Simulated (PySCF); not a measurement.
# Atomic calculation for Ni²⁺

- system: Ni²⁺, configuration 1s2 2s2 2p6 3s2 3p6 3d7 4p1, multiplicity 5.
- method: unrestricted M06, aug-cc-pVDZ, non-relativistic, point nucleus (PySCF)

Output (extracts):
```
damping factor = 0
level_shift factor = 0
DIIS = <class 'pyscf.scf.diis.CDIIS'>
diis_start_cycle = 1
diis_space = 10
diis_damp = 0
SCF conv_tol = 1e-09
SCF conv_tol_grad = None
number electrons alpha = 15  beta = 11
XC functionals = M06
    Y. Zhao and D. G. Truhlar.,  Theor. Chem. Acc. 120, 215 (2008)
    Y. Zhao and D. G. Truhlar.,  Theor. Chem. Acc. 120, 215 (2008)
cycle= 1 E= -1506.73563684944  delta_E= -0.00414  |g|= 0.0579  |ddm|= 0.499
cycle= 2 E= -1506.73597721248  delta_E= -0.00034  |g|= 0.0579  |ddm|= 0.174
cycle= 3 E= -1506.73672991217  delta_E= -0.000753  |g|= 0.00775  |ddm|= 0.0638
cycle= 4 E= -1506.73712582636  delta_E= -0.000396  |g|= 0.00656  |ddm|= 0.0531
cycle= 5 E= -1506.73800940302  delta_E= -0.000884  |g|= 0.00625  |ddm|= 0.224
cycle= 6 E= -1506.73800902976  delta_E= 3.73e-07  |g|= 0.00613  |ddm|= 0.000825
cycle= 7 E= -1506.73802126287  delta_E= -1.22e-05  |g|= 0.00274  |ddm|= 0.0418
cycle= 8 E= -1506.7380262972  delta_E= -5.03e-06  |g|= 0.000137  |ddm|= 0.0148
cycle= 9 E= -1506.73802631833  delta_E= -2.11e-08  |g|= 2.32e-05  |ddm|= 0.0012
cycle= 10 E= -1506.7380263186  delta_E= -2.69e-10  |g|= 9.82e-07  |ddm|= 0.000108
converged SCF energy = -1506.7380263186  <S^2> = 6.0021242  2S+1 = 5.0008496
```

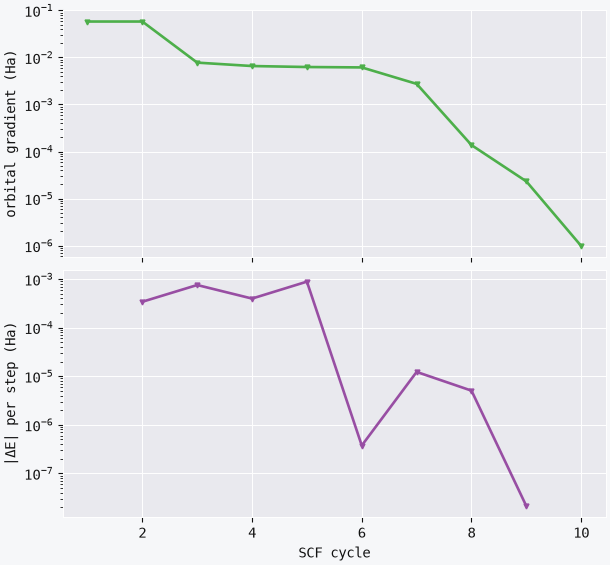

Fig. 1: Convergence: orbital gradient and change of the energy from step to step (the smallest changes aren't drawn) against the SCF cycle. The residual falls almost steadily, with no more than small rises or pauses. It goes from 0.058 to 9.8×10⁻⁷ in 10 steps.

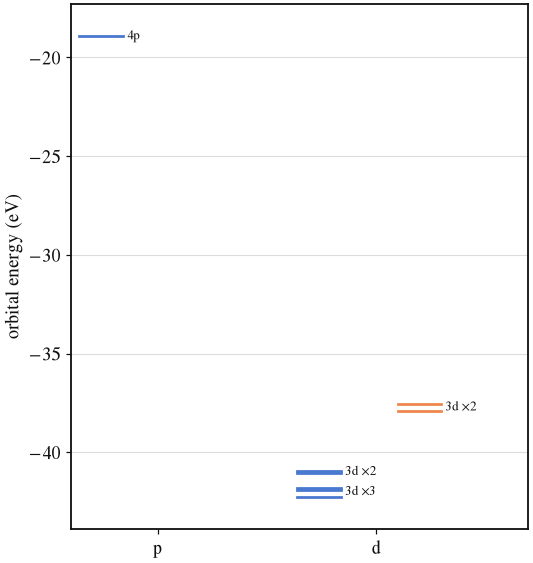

Fig. 2: Orbital energies of the mean field, from the top down to −42.3 eV, by angular momentum, α spin at the left of each column and β at the right; ×n counts the orbitals under one label. Empty levels that the record names by l alone aren't drawn. The highest filled orbital is 4p α at −18.9 eV, the lowest empty one d β at −31.4 eV.

The input:
```python
from pyscf import gto, scf, dft, mp, cc
import basis_set_exchange as bse
mol = gto.M(atom="Ni 0 0 0", charge=2, spin=4, symmetry="D2h",
            basis=gto.basis.parse(bse.get_basis("aug-cc-pVDZ", elements=["Ni"], fmt="nwchem")))
mf = dft.UKS(mol, xc="M06")
mf.irrep_nelec = {'Ag': (5, 4), 'B1g': (1, 1), 'B2g': (1, 0), 'B3g': (1, 0), 'B1u': (2, 2), 'B2u': (3, 2), 'B3u': (2, 2)}
mf.kernel()
```

The script is an equivalent of what the driver set up; the driver started from orbitals of its own, so the log can be shorter than this script's would be, and it computed the properties (radii, ⟨L²⟩, response) afterwards. It held the occupations shell by shell, which the script's counts by irreducible representation don't always enforce.

Key numbers:

| quantity | value |
| --- | --- |
| outcome | converged |
| total energy | −1506.7380 hartree |
| kinetic energy | 1505.6053 hartree |
| ⟨S²⟩ | 6.002 |
| ⟨L²⟩ | 13.42 |
| SCF iterations | 10 |
| hardware | 1 CPU thread, shared host |
| CPU time | 5.9 s (integrals apart) |

Remarks:

The driver held the occupations shell by shell, and empty s levels lie below the filled 4p. This is not the ground configuration of the species. ⟨L²⟩ departs from that of the intended term, so the determinant mixes terms.
